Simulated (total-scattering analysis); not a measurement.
# The surroundings of an atom in liquid BeF₂

The sample is liquid BeF₂ at 1100 K, 72 atoms in a periodic box. The method: ab initio molecular dynamics, DFT, PBE, plane waves, PAW, Langevin thermostat, no spin, fixed volume, run in the unnamed code. The density is 2.05 g/cm³, the mean pressure 2.3 GPa. All curves are averages over 1.0 ps. Such a short run of a small cell gives bond lengths well, but not slow rearrangements or the number of rare bonds. How it was made: a classical melt of SiO2 with the elements renamed and the cell rescaled, rescaled to the set density and run at 1430 K first.

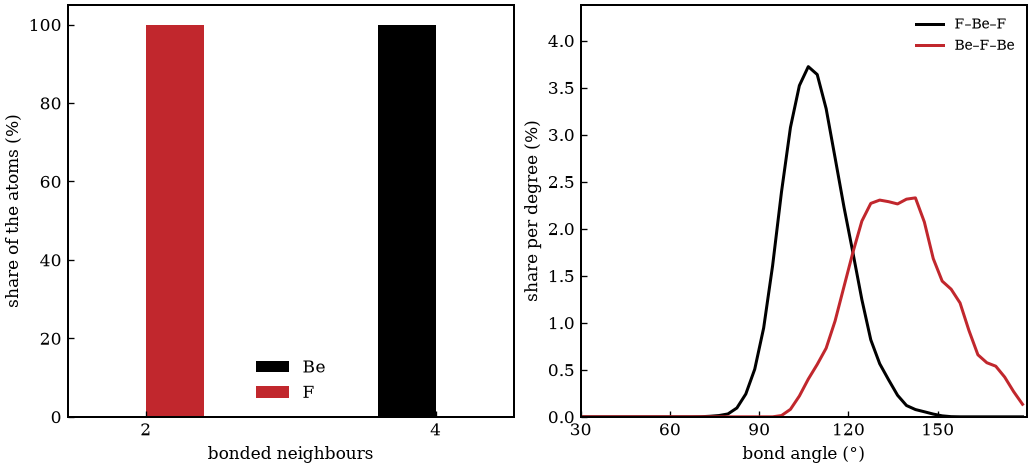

Two atoms count as bonded up to 2.16 Å for Be–F, the first minimum of their pair function; no other pairs are counted. All Be atoms have four neighbours. All F atoms have two neighbours. The F–Be–F angle is most often about 107°, near the 109.5° in a regular tetrahedron. The Be–F–Be angle is most common between 124° and 146°.

Values given without a source come from calculations.

Cost of the run (unnamed code, dynamics stopped short of 897 steps, PBE, BeF2, 72 atoms, k-mesh 1×1×1, cutoff 420 eV): 68 min of wall time on 4 threads of Arm Neoverse V2, shared host.
